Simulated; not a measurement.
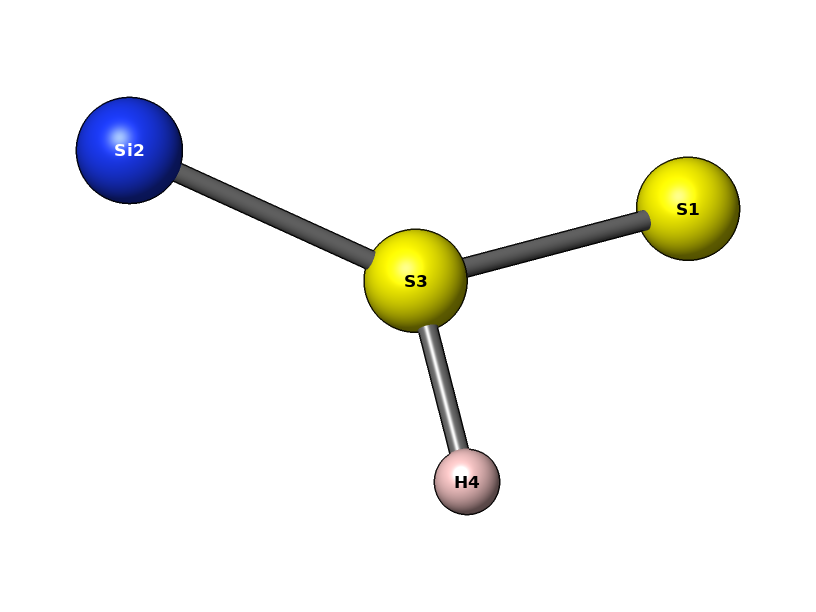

Numbered structure. The species has charge −1 and is a spin singlet. Computed geometry: PBE0-D4/def2-TZVPD optimisation. No frequency run is at hand to confirm it as a minimum.

What are the angles S1–S3–Si2, S1–S3–H4, Si2–S3–H4?

| angle | degrees |
| --- | --- |
| S1–S3–Si2 | 140.7 |
| S1–S3–H4 | 98.8 |
| Si2–S3–H4 | 120.6 |

Time and hardware: the PBE0-D4/def2-TZVPD run behind this (4 atoms in its input) needed 19 s of wall time on 2 threads of Arm Neoverse V1. The host was shared, so the time is rough. The program was a development build.
